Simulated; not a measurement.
# Density of states of amorphous 89SiO₂-11P₂O₅ (mol %) by PBEsol, PBE, r²SCAN and HSE06

Amorphous 89SiO₂-11P₂O₅ (mol %). The cell has 96 atoms. It was melted and quenched with a classical force field, then relaxed with PBE. The same atoms were then run with PBEsol, PBE, r²SCAN and HSE06, each at the Γ point alone. Each curve has its zero at its own highest filled level.

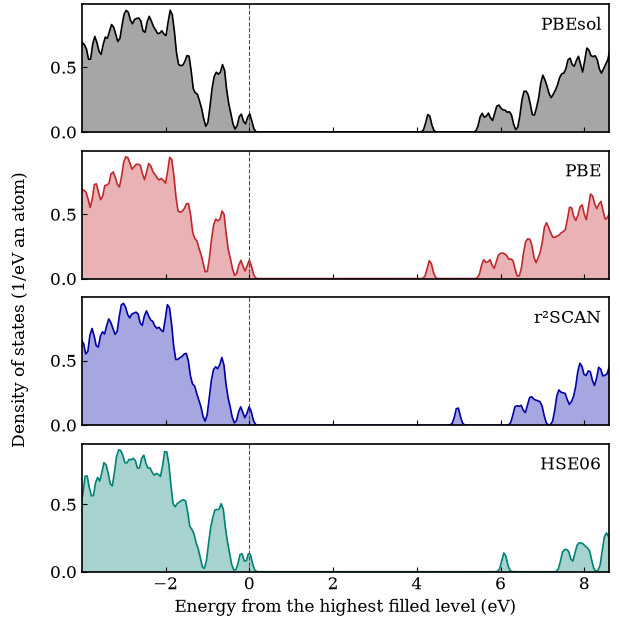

```
functional  gap (eV)
    PBEsol      4.28
       PBE      4.31
    r²SCAN      4.97
     HSE06      6.09
```

The lone PBEsol peak at 4.3 eV is a single level: the Γ point catches only the bottom of that band here and with the other functionals, and more k-points would fill the empty stretch above it. From PBEsol to HSE06 the gap grows by 1.81 eV, from 4.28 to 6.09 eV.

Values given without a source come from calculations.

Run times and hardware (SCF and DOS, Si25P6O65, 96 atoms, k-mesh 1×1×1), all on 4 threads of Intel Xeon Platinum 8488C (Sapphire Rapids), shared host:

| level | cutoff | wall time |
| --- | --- | --- |
| PBE | 420 eV | 12 s |
| HSE06 | 420 eV | 2.8 min |
| r2SCAN | 500 eV | 32 s |
| PBEsol | 420 eV | 13 s |
